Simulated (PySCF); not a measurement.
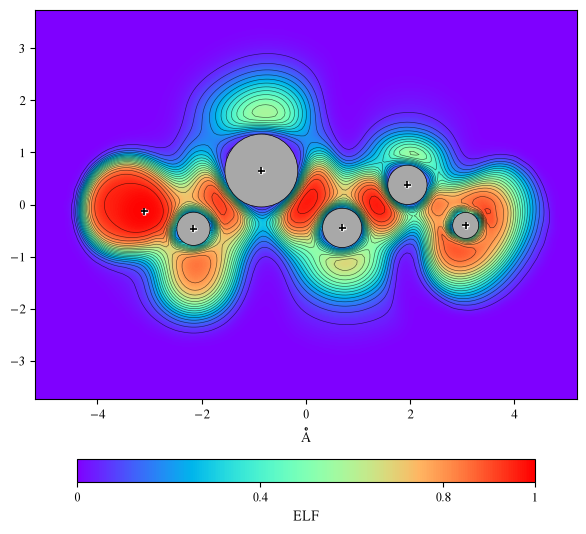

The electron localisation function on a plane through atoms (crosses mark nuclei in the plane; grey discs cover the cores).

Theory: PBE0/pcSseg-1, SCF density, gas phase, non-relativistic in PySCF.

Candidates:
A. C₂H₇ClSi (SMILES [SiH3]CCCl)
B. C₆H₁₀FOSi (SMILES C=C/C=C(/F)[C@H](C)O[SiH2-]) (charge −1)
C. C₂H₇F₂NSi (SMILES N[SiH2]CC(F)F)

Question: Which candidate gave the map?

Answer: Candidate C: C₂H₇F₂NSi on the plane of atoms C3, C4 and F6, which holds N, Si, C, F and H. C–F (1.36 Å): the ELF peaks at about 0.85 between the atoms (a polar covalent bond). C–C (1.50 Å): the ELF peaks at about 0.95 between the atoms; a shared electron pair.

Timing: 3 timed runs behind this (PBE0/pcSseg-1 NMR shielding; inputs of 11 to 19 atoms) needed 10 to 60 s of wall time each, on one thread (processor not recorded).
